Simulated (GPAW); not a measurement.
# A Na chain with an Ag atom on top of one atom: transmission at several levels, part 2 of 2

Wanted: the zero-bias transmission of a Na chain with an Ag atom on top of one atom on a ladder of levels, with run times.

GPAW 26.7.0; GPAW LCAO, PAW setups; Landauer transmission from Green's functions with principal layers (ASE), zero bias.

So far, transmission at the Fermi level (one spin): step 2 (GPAW, dzp, PBE, GPAW) 0.254; step 3 (basis szp(dzp), PBE, GPAW) 0.338; step 4 (basis sz(dzp), PBE, GPAW) 0.342; step 5 (RPBE) 0.261.

**8. Basis szp(dzp), potential alignment off, broadening 0.001**

A smaller basis is cheaper in every inversion. Without the shift, lead and junction are matched by their Fermi levels alone. The broadening keeps the Green's functions finite; too large a value absorbs electrons where channels are open and leaks them where none are.

This step: GPAW LCAO, PAW setups; Landauer transmission from Green's functions with principal layers (ASE), zero bias (GPAW 26.7.0).

The input, run.py:

```python
import json
import numpy as np
from ase import Atoms
from ase.transport.calculators import TransportCalculator
from gpaw import GPAW, FermiDirac
from gpaw.lcao.tools import get_lcao_hamiltonian
from scipy.linalg import eigh

# The junction with lead layers at both ends, along the third cell vector
device = Atoms(
    ['Na', 'Na', 'Na', 'Na', 'Na', 'Na', 'Na', 'Ag', 'Na', 'Na', 'Na', 'Na', 'Na', 'Na'],
    positions=[
        [4.50000, 4.50000, 1.65000],
        [4.50000, 4.50000, 4.95000],
        [4.50000, 4.50000, 8.25000],
        [4.50000, 4.50000, 11.55000],
        [4.50000, 4.50000, 14.85000],
        [4.50000, 4.50000, 18.15000],
        [4.50000, 4.50000, 21.45000],
        [7.29000, 4.50000, 21.45000],
        [4.50000, 4.50000, 24.75000],
        [4.50000, 4.50000, 28.05000],
        [4.50000, 4.50000, 31.35000],
        [4.50000, 4.50000, 34.65000],
        [4.50000, 4.50000, 37.95000],
        [4.50000, 4.50000, 41.25000]],
    cell=[[9.0, 0.0, 0.0], [0.0, 9.0, 0.0], [0.0, 0.0, 42.9]],
    pbc=True)

# One principal layer of the lead: the first 4 atoms of the device
lead = Atoms(
    ['Na', 'Na', 'Na', 'Na'],
    positions=[
        [4.50000, 4.50000, 1.65000],
        [4.50000, 4.50000, 4.95000],
        [4.50000, 4.50000, 8.25000],
        [4.50000, 4.50000, 11.55000]],
    cell=[[9.0, 0.0, 0.0], [0.0, 9.0, 0.0], [0.0, 0.0, 13.2]],
    pbc=True)

settings = dict(mode='lcao', basis='szp(dzp)', xc='PBE', h=0.2,
                occupations=FermiDirac(0.1), maxiter=250,
                mixer=dict(beta=0.1, nmaxold=8, weight=100.0),
                convergence=dict(density=0.0001))
energies = np.arange(-2, 2 + 1e-9, 0.05)
eta = 0.001
n1, n2 = 1, 1
# k and -k transmit alike, so half of the mesh across the current serves
mesh = [(i, j) for i in range(n1) for j in range(n2) if (i, j) <= (-i % n1, -j % n2)]
weights = np.array([1 if (i, j) == (-i % n1, -j % n2) else 2 for i, j in mesh]) / (n1 * n2)

# [... helper functions left out ...]
fermi_lead = ground_state(lead, (1, 1, 9), 'lead.txt')
fermi_device = ground_state(device, (1, 1, 2), 'device.txt')
# [... loop over the mesh left out, but for ...]
        # Lead and device are aligned by their Fermi levels alone
        shift = 0.0
# [...]
kT = 8.617333e-5 * 300
bias = [0.1, 0.2, 0.5, 1.0, 1.5, 2.0]
# [... integrals and printing left out ...]
```

Started as:

```
OMP_NUM_THREADS=1 OPENBLAS_NUM_THREADS=1 python run.py
```

The log of the run:

```text
basis functions: device 145, principal layer 40
Fermi level: lead -2.5061 eV, device -2.4407 eV; lead shifted by 0.0000 eV
largest coupling past the next layer 4.06e-12 eV, largest misfit of the first layer 0.015 eV
  E-E_F (eV)   T (one spin)  [channel counts left out]
    -2.000    3.2443e-07
    -1.950    3.2390e-07
    -1.900    3.2335e-07
    -1.850    3.2276e-07
    -1.800    3.2212e-07
    -1.750    3.2138e-07
    -1.700    3.2040e-07
    -1.650    3.1879e-07
    -1.600    3.1445e-07
    -1.550    4.8279e-07
    -1.500    3.2988e-07
    -1.450    3.2632e-07
    -1.400    3.2535e-07
    -1.350    3.2524e-07
    -1.300    3.2569e-07
    -1.250    3.2671e-07
[...]
1.650    9.1619e-01
     1.700    9.1027e-01
     1.750    9.0161e-01
     1.800    1.6942e+00
     1.850    1.9347e+00
     1.900    2.1207e+00
     1.950    2.2552e+00
     2.000    2.3355e+00
conductance at 300 K: 0.32157 G0 a cell; thermopower 29.14 uV/K
current from the zero-bias T(E) at 0.1 V: 2.4764 uA
current from the zero-bias T(E) at 0.2 V: 4.8667 uA
current from the zero-bias T(E) at 0.5 V: 11.133 uA
current from the zero-bias T(E) at 1.0 V: 22.075 uA
current from the zero-bias T(E) at 1.5 V: 38.472 uA
current from the zero-bias T(E) at 2.0 V: 54.857 uA
```

Wall time 61 s (1 thread of Arm Neoverse V1, shared host); peak memory 1.5 GiB.

Numbers from this step:

- conductance: 0.3216 G₀
- largest coupling past the next principal layer: 4.06e-12 eV
- largest misfit of the first principal layer: 0.01547 eV
- shift that aligns the lead: 0 eV
- basis functions of the junction: 145
- basis functions of a principal layer: 40
- transmission at the Fermi level (one spin): 0.3293

One spin. Transmission, zone mean against energy, zero at the Fermi level:

| energy (eV) | transmission, zone mean |
| --- | --- |
| -2.0000 | 3.2e-7 |
| -1.7500 | 3.2e-7 |
| -1.5000 | 3.3e-7 |
| -1.2500 | 3.3e-7 |
| -1.0000 | 3.5e-7 |
| -0.7500 | 0.157 |
| -0.5000 | 0.398 |
| -0.2500 | 0.478 |
| 0.0000 | 0.329 |
| 0.2500 | 0.00430 |
| 0.5000 | 0.333 |
| 0.7500 | 0.737 |
| 1.0000 | 0.872 |
| 1.2500 | 0.916 |
| 1.5000 | 0.924 |
| 1.7500 | 0.902 |
| 2.0000 | 2.34 |

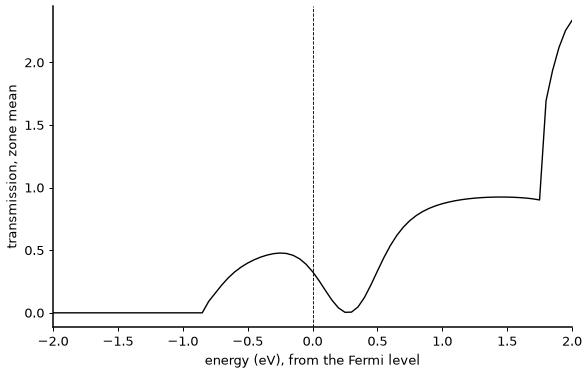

Transmission, zone mean against energy.

Not self-consistent under bias; the bias window is split evenly. Current through one cell, from the zero-bias transmission against bias:

| bias (V) | current through one cell, from the zero-bias transmission (μA) |
| --- | --- |
| 0.100 | 2.48 |
| 0.200 | 4.87 |
| 0.500 | 11.1 |
| 1.000 | 22.1 |
| 1.500 | 38.5 |
| 2.000 | 54.9 |

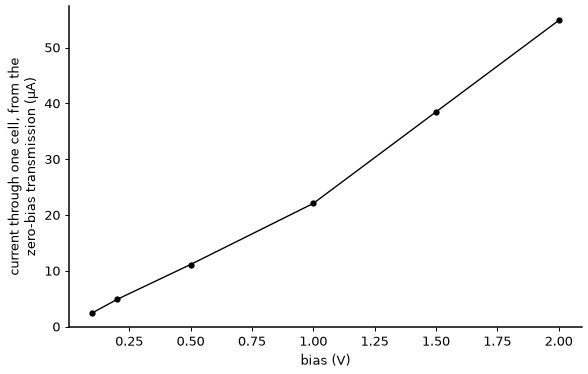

Current through one cell, from the zero-bias transmission against bias.

Transmission of the three most open eigenchannels against energy, zero at the Fermi level:

| energy (eV) | channel 1 | channel 2 | channel 3 |
| --- | --- | --- | --- |
| -1.000 | 3.5e-7 | 1.1e-12 | 0 |
| -0.800 | 0.0919 | 8.8e-8 | 0 |
| -0.600 | 0.327 | 2.5e-7 | 0 |
| -0.400 | 0.445 | 2.6e-7 | 0 |
| -0.200 | 0.474 | 2.5e-7 | 0 |
| 0.000 | 0.329 | 2.5e-7 | 0 |
| 0.200 | 0.0392 | 2.3e-7 | 0 |
| 0.400 | 0.122 | 2.4e-7 | 0 |
| 0.600 | 0.538 | 2.2e-7 | 0 |
| 0.800 | 0.777 | 2.1e-7 | 0 |
| 1.000 | 0.872 | 2.0e-7 | 0 |
| 1.200 | 0.911 | 1.8e-7 | 0 |
| 1.400 | 0.924 | 1.6e-7 | 0 |
| 1.600 | 0.920 | 1.4e-7 | 5.2e-11 |
| 1.800 | 0.851 | 0.687 | 0.156 |
| 2.000 | 0.886 | 0.787 | 0.662 |

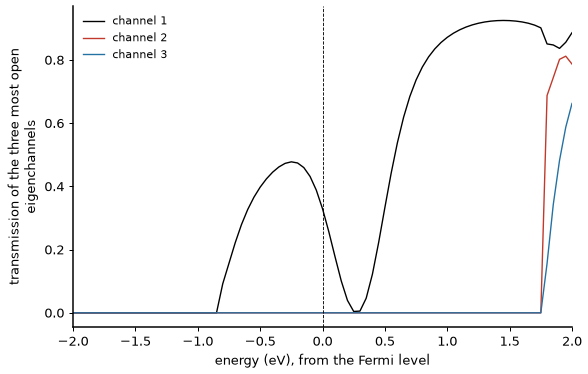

Transmission of the three most open eigenchannels, plotted against energy.

The conductance, 0.322 G₀, lies 30 % above that of the dzp run.

**9. SCF mesh 1×1×1, temperature 30, functional LDA**

The SCF mesh sets the Fermi level of the repeated cell. Temperature enters only through the Fermi window. The functional moves levels against the Fermi level.

run.py, as its differences from that of step 8:

```diff
@@ -40,3 +40,3 @@
 
-settings = dict(mode='lcao', basis='szp(dzp)', xc='PBE', h=0.2,
+settings = dict(mode='lcao', basis='dzp', xc='LDA', h=0.2,
                 occupations=FermiDirac(0.1), maxiter=250,
@@ -45,3 +45,3 @@
 energies = np.arange(-2, 2 + 1e-9, 0.05)
-eta = 0.001
+eta = 0.0001
 n1, n2 = 1, 1
@@ -53,8 +53,8 @@
 fermi_lead = ground_state(lead, (1, 1, 9), 'lead.txt')
-fermi_device = ground_state(device, (1, 1, 2), 'device.txt')
+fermi_device = ground_state(device, (1, 1, 1), 'device.txt')
 # [... loop over the mesh left out, but for ...]
-        # Lead and device are aligned by their Fermi levels alone
-        shift = 0.0
+        # Shift the lead onto the potential of the device's first layer
+        shift = ((H[:, 0, 0] - H0[:, 0, 0]) / S0[0, 0]).real.mean()
 # [...]
-kT = 8.617333e-5 * 300
+kT = 8.617333e-5 * 30
 bias = [0.1, 0.2, 0.5, 1.0, 1.5, 2.0]
```

The log of the run:

```text
basis functions: device 248, principal layer 68
Fermi level: lead -2.6222 eV, device -2.5811 eV; lead shifted by 0.0081 eV
largest coupling past the next layer 2.46e-11 eV, largest misfit of the first layer 0.014 eV
  E-E_F (eV)   T (one spin)  [channel counts left out]
    -2.000    1.0401e-09
    -1.950    1.0359e-09
    -1.900    1.0309e-09
    -1.850    1.0246e-09
    -1.800    1.0161e-09
    -1.750    1.0038e-09
    -1.700    9.8305e-10
    -1.650    9.3573e-10
    -1.600    7.6248e-10
    -1.550    1.2459e-09
    -1.500    1.1151e-09
    -1.450    1.0779e-09
    -1.400    1.0574e-09
    -1.350    1.0419e-09
    -1.300    1.0276e-09
    -1.250    1.0124e-09
[...]
1.650    9.2490e-01
     1.700    9.1995e-01
     1.750    9.1251e-01
     1.800    8.9876e-01
     1.850    1.4186e+00
     1.900    1.7132e+00
     1.950    1.9335e+00
     2.000    2.0971e+00
conductance at 30 K: 0.19944 G0 a cell; thermopower 4.844 uV/K
current from the zero-bias T(E) at 0.1 V: 1.5261 uA
current from the zero-bias T(E) at 0.2 V: 3.0091 uA
current from the zero-bias T(E) at 0.5 V: 7.2525 uA
current from the zero-bias T(E) at 1.0 V: 17.576 uA
current from the zero-bias T(E) at 1.5 V: 34.615 uA
current from the zero-bias T(E) at 2.0 V: 51.647 uA
```

It took 61 s on 1 thread; peak memory 1.6 GiB.

The run finished with changed settings (scf_mesh = [1, 1, 1], temperature = 30 and xc = "LDA"); it serves as a test.

Side by side:

| quantity | this run | sound run | difference |
| --- | --- | --- | --- |
| conductance (G₀) | 0.19944 | 0.24766 | -0.0482 |
| largest coupling past the next principal layer (eV) | 2.458e-11 | 4.162e-12 | 2.0e-11 |
| largest misfit of the first principal layer (eV) | 0.014362 | 0.015403 | -0.00104 |
| shift that aligns the lead (eV) | 0.0081093 | 5.058e-4 | 0.00760 |
| transmission at the Fermi level (one spin) | 0.20035 | 0.25366 | -0.0533 |

The two runs differ clearly in the transmission at the Fermi level (one spin): 0.200 against 0.254.

**10. Results**

```json
{
  "conductance": "0.248 G₀",
  "transmission at the Fermi level, mean of the spins": "0.254"
}
```

What this shows: In the dzp basis the junction conducts 0.248 G₀ at 300 K, with T = 0.254 a spin at the Fermi level; no smaller basis tried comes within 10 % of that conductance. At the Fermi level one eigenchannel carries the current (0.25). Measured against the first run (dzp), the nearest curve is that of szp (r.m.s. 0.057) and the farthest that of dzp-RPBE (0.099). Over the compared runs wall time goes from 46 s (sz) to 84 s (dzp-RPBE), on a shared host. The geometry was built from estimated bond lengths and not relaxed, so the numbers describe this model structure. An evenly spaced straight chain is an idealisation: free chains tend to dimerise, zigzag or, where a band edge lies near the Fermi level, turn magnetic. The currents use the zero-bias T(E) throughout, which holds only while the bias is small against the distance to the nearest feature. The thermopower isn't quoted: it samples T(E) farther from the Fermi level than the conductance does, and the energy grid wasn't tested for it.

[Logs are printed without paths, hosts, clocks, repeated set-up lines and the standing remarks that a program may print on its own settings, such as how far it seeks lower states.]

[Hosts, paths, dates, database ids (printed as entryN), source tags and the programs' standing remarks are cut or masked in the printed files.]
